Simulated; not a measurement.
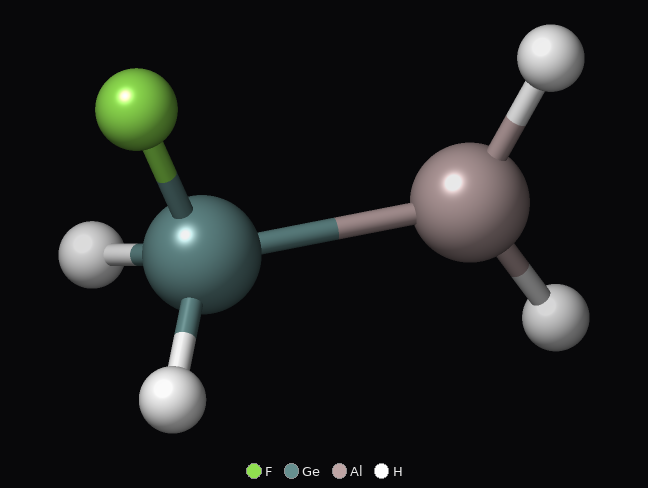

The picture shows a molecular structure as a ball-and-stick model. Every bond is drawn as one stick, whatever its order.

Computed geometry: PBE0-D4/def2-TZVP optimisation. No frequency run is at hand to confirm it as a minimum.

> What is the molecular formula?

AlFGeH₄, 7 atoms: 1 aluminium, 1 fluorine, 1 germanium and 4 hydrogen.

> Count the bonded pairs by element.

2 Ge–H, 2 Al–H, 1 F–Ge, 1 Al–Ge.

> How many sets of symmetry-equivalent atoms are there?

6: 1 F, 1 Ge, 1 Al, 2 H, 1 H, 1 H.

> What is its SMILES?

[F][GeH2][AlH2]

The parts below concern this one geometry. Atoms keep their numbers from picture to picture.

## Geometry

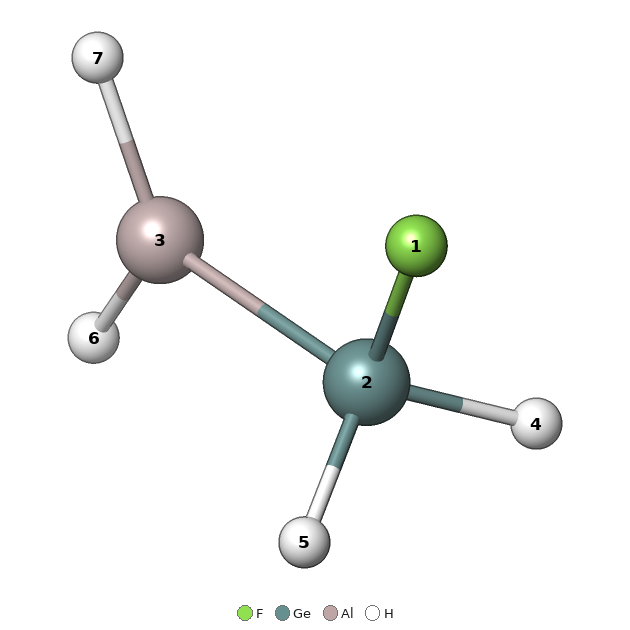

Numbered structure. No frequency run is at hand to confirm it as a minimum.

Give the bond lengths.

```json
{"bond": "F1–Ge2", "length (Å)": "1.758"}
{"bond": "Ge2–Al3", "length (Å)": "2.493"}
{"bond": "Ge2–H4", "length (Å)": "1.545"}
{"bond": "Ge2–H5", "length (Å)": "1.545"}
{"bond": "Al3–H6", "length (Å)": "1.587"}
{"bond": "Al3–H7", "length (Å)": "1.582"}
```

## Charges

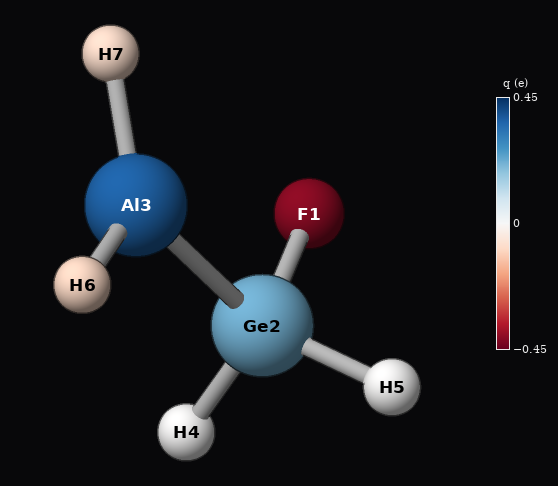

Atoms are coloured by their Mulliken charges. No frequency run is at hand to confirm it as a minimum. Level of theory: RKS PBE0-D4/def2-TZVP.

Give the Mulliken charges atom by atom.

```csv
atom,value (e)
F1,−0.40
Ge2,0.21
Al3,0.36
H4,0.00
H5,0.00
H6,−0.09
H7,−0.08
```

## Dipole moment

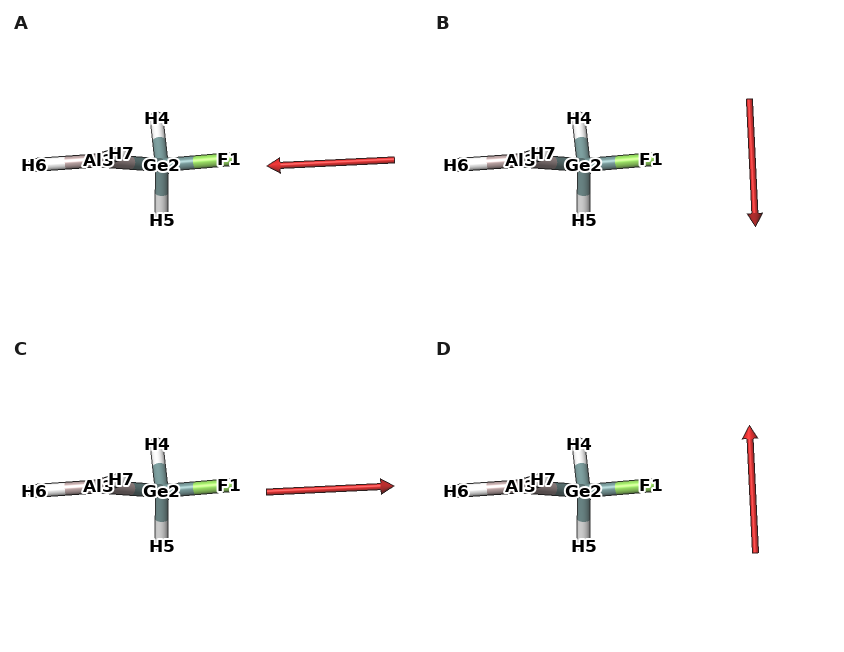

The same molecule four times, each with an arrow. No frequency run is at hand to confirm it as a minimum. Level of theory: RKS PBE0-D4/def2-TZVP.

> Which arrow points along the dipole moment, from the negative to the positive end?

A. The dipole moment is 2.38 D; it points from the side of F1 to the side of H6 (the outermost atoms at the two ends).

## Electronic properties

No frequency run is at hand to confirm it as a minimum. Method: RKS PBE0-D4/def2-TZVPP.

> Give the HOMO energy (Kohn–Sham orbital) at this level.

−7.80 eV.

> Estimate the LUMO energy (Kohn–Sham orbital).

−2.37 eV.

> Estimate the dispersion correction.

−8.8 kJ/mol.

Mulliken values depend strongly on the basis set and can even reverse the polarity of a bond.

Wall time of the runs with 7 atoms in the input: PBE0-D4/def2-TZVPP, 2.1 s; PBE0-D4/def2-TZVP relaxation, 53 s. They ran on 2 threads of Arm Neoverse V2. Launch command: `dft run in.yaml --threads 2 --pin off --events-out ev --progress --plain --max-ram 4352MiB`. The times give a sense of scale, and aren't a controlled comparison. The hosts were shared, and the program was a development build.
